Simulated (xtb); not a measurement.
Run report: CH6BFGe (charge +1), energy and gradient calculation

CH6BFGe, charge +1, multiplicity 2, computed with GFN2-xTB (xtb 6.7.1).

The geometry is that of the parent species in another charge or spin state. The geometry comes from this level: PBE0-D4/def2-TZVP.

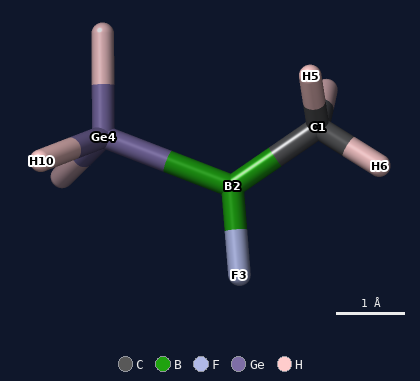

Fig. 1: The structure as given in the input (stick view, seen at a tilt; atoms are numbered from 1 in the order of the input). Sticks mark near contacts. Bond lengths as drawn: B–C 1.56 Å, B–F 1.33 Å, B–Ge 2.09 Å, C–H 1.09 to 1.10 Å and Ge–H 1.54 Å.

Input (struc.xyz):
```
10

C     -0.23080     1.09240    -1.16610
B      0.46500    -0.15390    -0.54850
F      1.40980    -0.78170    -1.24040
Ge     0.01670    -0.94430     1.33290
H     -0.13440     1.94990    -0.49060
H      0.15450     1.36600    -2.15050
H     -1.30950     0.91150    -1.24290
H     -0.45740    -2.40520     1.21930
H     -1.09000    -0.14660     2.04690
H      1.25920    -0.93930     2.24300
```

File .CHRG:
```
1
```

File .UHF:
```
1
```

Hardware: 1 thread of Intel Xeon @ 2.50GHz (Skylake/Cascade Lake), 96 GiB of memory available, shared host.

Launch command:
```bash
xtb struc.xyz --gfn 2 --grad > run.log 2> xtb.err
```

Output:
```
* xtb version 6.7.1
   ID    Z sym.   atoms
    1    6 C      1
    2    5 B      2
    3    9 F      3
    4   32 Ge     4
    5    1 H      5-10

           -------------------------------------------------
          |                Calculation Setup                |
           -------------------------------------------------

          program call               : xtb struc.xyz --gfn 2 --grad
          coordinate file            : struc.xyz
          omp threads                :                     1

           -------------------------------------------------
          |                 G F N 2 - x T B                 |
           -------------------------------------------------

      * Hamiltonian:
        H0-scaling (s, p, d)           1.850000    2.230000    2.230000
        zeta-weighting                 0.500000
      * Dispersion:
        s8                             2.700000
        a1                             0.520000
        a2                             5.000000
        s9                             5.000000
      * Repulsion:
        kExp                           1.500000    1.000000
        rExp                           1.000000
      * Coulomb:
        alpha                          2.000000
        third order                    shell-resolved
        anisotropic                    true
        a3                             3.000000
        a5                             4.000000
        cn-shift                       1.200000
        cn-exp                         4.000000
        max-rad                        5.000000

          ...................................................
          :                      SETUP                      :
          :.................................................:
          :  # basis functions                  28          :
          :  # atomic orbitals                  27          :
          :  # shells                           15          :
          :  # electrons                        23          :
          :  max. iterations                   250          :
          :  Hamiltonian                  GFN2-xTB          :
          :  restarted?                      false          :
          :  GBSA solvation                  false          :
          :  PC potential                    false          :
          :  electronic temp.          300.0000000     K    :
          :  accuracy                    1.0000000          :
          :  -> integral cutoff          0.2500000E+02      :
          :  -> integral neglect         0.1000000E-07      :
          :  -> SCF convergence          0.1000000E-05 Eh   :
          :  -> wf. convergence          0.1000000E-03 e    :
          :  Broyden damping             0.4000000          :
          :  net charge                          1          :
          :  unpaired electrons                  1          :
          ...................................................

 iter      E             dE          RMSdq      gap      omega  full diag
   1    -12.1935302 -0.121935E+02  0.746E+00    4.30       0.0  T
   2    -11.9582285  0.235302E+00  0.107E+01    1.24       1.0  T
   3    -12.6869924 -0.728764E+00  0.626E+00    3.42       1.0  T
   4    -12.6630824  0.239099E-01  0.747E+00    2.79       1.0  T
   5    -12.6315064  0.315760E-01  0.641E+00    2.69       1.0  T
   6    -12.3033479  0.328159E+00  0.794E+00    1.26       1.0  T
   7    -12.5379376 -0.234590E+00  0.693E+00    2.64       1.0  T
   8    -12.5878903 -0.499527E-01  0.536E+00    2.79       1.0  T
   9    -12.7030773 -0.115187E+00  0.489E-01    3.29       1.0  T
  10    -12.7031720 -0.947320E-04  0.411E-01    3.29       1.0  T
  11    -12.7034523 -0.280285E-03  0.364E-01    3.35       1.0  T
  12    -12.7034862 -0.338953E-04  0.253E-01    3.32       1.0  T
  13    -12.7034954 -0.917502E-05  0.220E-01    3.33       1.0  T
  14    -12.7035163 -0.209197E-04  0.158E-01    3.33       1.0  T
  15    -12.7035189 -0.258919E-05  0.140E-01    3.33       1.0  T
  16    -12.7035334 -0.144875E-04  0.999E-02    3.34       1.0  T
  17    -12.7035377 -0.433507E-05  0.560E-02    3.35       1.0  T
  18    -12.7035397 -0.197888E-05  0.285E-02    3.35       1.1  T
  19    -12.7035399 -0.202658E-06  0.183E-02    3.35       1.7  T
  20    -12.7035400 -0.114339E-06  0.101E-02    3.35       3.1  T
  21    -12.7035401 -0.484886E-07  0.504E-03    3.35       6.3  T
  22    -12.7035401 -0.178011E-07  0.335E-04    3.35      94.4  T
  23    -12.7035401 -0.452260E-10  0.155E-04    3.35     203.8  T

   *** convergence criteria satisfied after 23 iterations ***

         #    Occupation            Energy/Eh            Energy/eV
      -------------------------------------------------------------
         1        2.0000           -1.0414789             -28.3401
       ...           ...                  ...                  ...
         6        2.0000           -0.7460711             -20.3016
         7        2.0000           -0.6984780             -19.0066
         8        2.0000           -0.6843102             -18.6210
         9        2.0000           -0.6740562             -18.3420
        10        2.0000           -0.6411839             -17.4475
        11        2.0000           -0.6392917             -17.3960
        12        1.0000           -0.6158621             -16.7585 (HOMO)
        13                         -0.4926959             -13.4069 (LUMO)
        14                         -0.3446613              -9.3787
        15                         -0.3347354              -9.1086
        16                         -0.3103484              -8.4450
        17                         -0.2090004              -5.6872
       ...                                ...                  ...
        27                          0.7776749              21.1616
      -------------------------------------------------------------
                  HL-Gap            0.1231662 Eh            3.3515 eV
             Fermi-level           -0.5908976 Eh          -16.0791 eV

 SCC (total)                   0 d,  0 h,  0 min,  0.009 sec
 SCC setup                      ...        0 min,  0.000 sec (  1.022%)
 Dispersion                     ...        0 min,  0.000 sec (  0.538%)
 classical contributions        ...        0 min,  0.000 sec (  0.214%)
 integral evaluation            ...        0 min,  0.001 sec (  9.441%)
 iterations                     ...        0 min,  0.006 sec ( 67.504%)
 molecular gradient             ...        0 min,  0.002 sec ( 19.882%)
 printout                       ...        0 min,  0.000 sec (  1.244%)

         :::::::::::::::::::::::::::::::::::::::::::::::::::::
         ::                     SUMMARY                     ::
         :::::::::::::::::::::::::::::::::::::::::::::::::::::
         :: total energy             -12.609664534193 Eh    ::
         :: gradient norm              0.082322760266 Eh/a0 ::
         :: HOMO-LUMO gap              3.351523136847 eV    ::
         ::.................................................::
         :: SCC energy               -12.703535378116 Eh    ::
         :: -> isotropic ES            0.120365150146 Eh    ::
         :: -> anisotropic ES         -0.006025551219 Eh    ::
         :: -> anisotropic XC          0.002867685277 Eh    ::
         :: -> dispersion             -0.003341719703 Eh    ::
         :: repulsion energy           0.093870843923 Eh    ::
         :: add. restraining           0.000000000000 Eh    ::
         :: total charge               1.000000000820 e     ::
         :::::::::::::::::::::::::::::::::::::::::::::::::::::

           -------------------------------------------------
          |                Property Printout                |
           -------------------------------------------------

    * Orbital Energies and Occupations

         #    Occupation            Energy/Eh            Energy/eV
      -------------------------------------------------------------
         1        2.0000           -1.0414789             -28.3401
         2        2.0000           -0.8549659             -23.2648
         3        2.0000           -0.8122490             -22.1024
         4        2.0000           -0.7694847             -20.9387
         5        2.0000           -0.7494163             -20.3927
         6        2.0000           -0.7460711             -20.3016
         7        2.0000           -0.6984780             -19.0066
         8        2.0000           -0.6843102             -18.6210
         9        2.0000           -0.6740562             -18.3420
        10        2.0000           -0.6411839             -17.4475
        11        2.0000           -0.6392917             -17.3960
        12        1.0000           -0.6158621             -16.7585 (HOMO)
        13                         -0.4926959             -13.4069 (LUMO)
        14                         -0.3446613              -9.3787
        15                         -0.3347354              -9.1086
        16                         -0.3103484              -8.4450
        17                         -0.2090004              -5.6872
        18                         -0.1889503              -5.1416
        19                         -0.1782782              -4.8512
        20                         -0.0296230              -0.8061
        21                          0.0074356               0.2023
        22                          0.0098083               0.2669
        23                          0.0606421               1.6502
       ...                                ...                  ...
        27                          0.7776749              21.1616
      -------------------------------------------------------------
                  HL-Gap            0.1231662 Eh            3.3515 eV
             Fermi-level           -0.5908976 Eh          -16.0791 eV

     #   Z          covCN         q      C6AA      α(0)
     1   6 C        3.674    -0.201    24.739     7.128
     2   5 B        2.554     0.427    16.296     6.925
     3   9 F        0.723    -0.119    10.436     3.815
     4  32 Ge       3.713     0.124   169.326    23.363
     5   1 H        0.924     0.147     1.409     1.856
     6   1 H        0.924     0.163     1.307     1.788
     7   1 H        0.924     0.149     1.397     1.848
     8   1 H        0.927     0.110     1.695     2.036
     9   1 H        0.927     0.089     1.888     2.149
    10   1 H        0.927     0.110     1.695     2.036

 Mol. C6AA /au·bohr⁶  :       1054.922139
 Mol. C8AA /au·bohr⁸  :      46262.765159
 Mol. α(0) /au        :         52.943384

Wiberg/Mayer (AO) data.
largest (>0.10) Wiberg bond orders for each atom

 ---------------------------------------------------------------------------
     #   Z sym  total        # sym  WBO       # sym  WBO       # sym  WBO
 ---------------------------------------------------------------------------
     1   6 C    3.965 --     2 B    1.125     5 H    0.911     7 H    0.907
                             6 H    0.902
     2   5 B    3.183 --     3 F    1.283     1 C    1.125     4 Ge   0.534
     3   9 F    1.427 --     2 B    1.283
     4  32 Ge   3.096 --     9 H    0.821     8 H    0.801    10 H    0.800
                             2 B    0.534
     5   1 H    0.978 --     1 C    0.911
     6   1 H    0.972 --     1 C    0.902
     7   1 H    0.978 --     1 C    0.907
     8   1 H    0.985 --     4 Ge   0.801
     9   1 H    0.991 --     4 Ge   0.821
    10   1 H    0.985 --     4 Ge   0.800
 ---------------------------------------------------------------------------

Topologies differ in total number of bonds
Writing topology from bond orders to xtbtopo.mol

molecular dipole:
                 x           y           z       tot (Debye)
 q only:       -0.225      -0.085       0.506
   full:       -0.029      -0.148       0.263       0.769
molecular quadrupole (traceless):
                xx          xy          yy          xz          yz          zz
 q only:       -4.844      -0.152       1.163       1.589      -7.228       3.680
  q+dip:       -3.867      -0.580       2.053       2.482      -6.169       1.814
   full:       -4.240       0.409       1.583       2.524      -6.462       2.656

           -------------------------------------------------
          | TOTAL ENERGY              -12.609664534193 Eh   |
          | GRADIENT NORM               0.082322760266 Eh/α |
          | HOMO-LUMO GAP               3.351523136847 eV   |
           -------------------------------------------------

------------------------------------------------------------------------
------------------------------------------------------------------------
 total:
 *  cpu-time:     0 d,  0 h,  0 min,  0.019 sec
 * ratio c/w:     1.000 speedup
 SCF:
 *  cpu-time:     0 d,  0 h,  0 min,  0.009 sec
 * ratio c/w:     1.000 speedup
```

Standard error:
```
normal termination of xtb
```

Summary:

```csv
quantity,value
outcome,converged
electrons treated,23
total energy,−12.609665 hartree
dispersion energy,−0.003342 hartree
basis functions,28
largest force,3.083 eV/Å
peak memory,0.069 GiB
```
